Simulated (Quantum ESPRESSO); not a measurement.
# GeCl₂: infrared lines

GeCl₂ (space group P3̄m1, No. 164), with a = 3.851 Å and c = 6.237 Å. The modes were computed with PBEsol in Quantum ESPRESSO (a plane-wave cutoff of 612 eV and 9 × 9 × 4 k-points), at the computed lattice constants. Each line is drawn with a width of 12 cm⁻¹, chosen for the plot; the lines are those of transverse modes, and the longitudinal ones of polar modes lie higher.

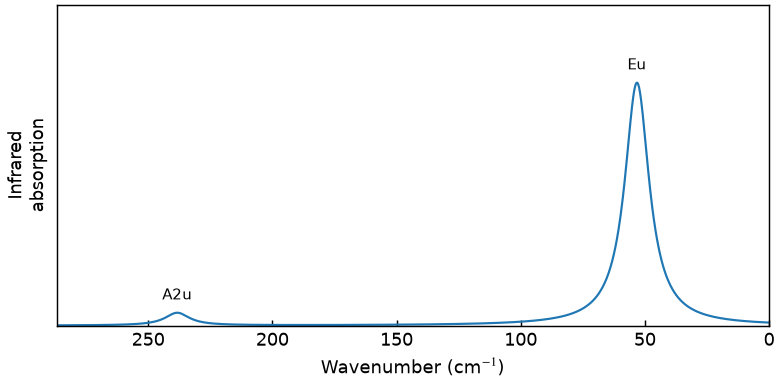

The primitive cell has three atoms, so there are 6 optical modes at the zone centre; they fall on four frequencies. The strongest infrared line is the Eu one at 53.2 cm⁻¹.

| frequency (cm⁻¹) | modes | symmetry | infrared (strongest = 100) |
| --- | --- | --- | --- |
| 53.2 | 2 | Eu | 100 |
| 159.4 | 2 | Eg | 0 |
| 197.6 | 1 | A1g | 0 |
| 238.3 | 1 | A2u | 5.2 |

The structure was drawn up for calculations; no measured crystal of this kind stands behind it. Its layers are held together partly by dispersion forces, which PBEsol leaves out, so spacings and soft modes between them are uncertain.

Measured cost of this study's runs, whether or not they are used above (PBEsol, GeCl2, 3 atoms, k-mesh 9×9×4, cutoff 45 Ry), on shared hosts:

| program | run | hardware | wall time |
| --- | --- | --- | --- |
| Quantum ESPRESSO's pw.x | SCF | 4 MPI ranks of Arm Neoverse V2 | 10 s |
| Quantum ESPRESSO's ph.x | phonons by linear response | 4 MPI ranks of Arm Neoverse V2 | 4.6 min |
| Quantum ESPRESSO's dynmat.x | zone-centre modes, IR and Raman | 1 thread of Arm Neoverse V2 | 0.47 s |

Each time is that of one step. Some steps read the files of earlier runs, which need not all be listed here.

[This study's Quantum ESPRESSO runs used version 7.5.]
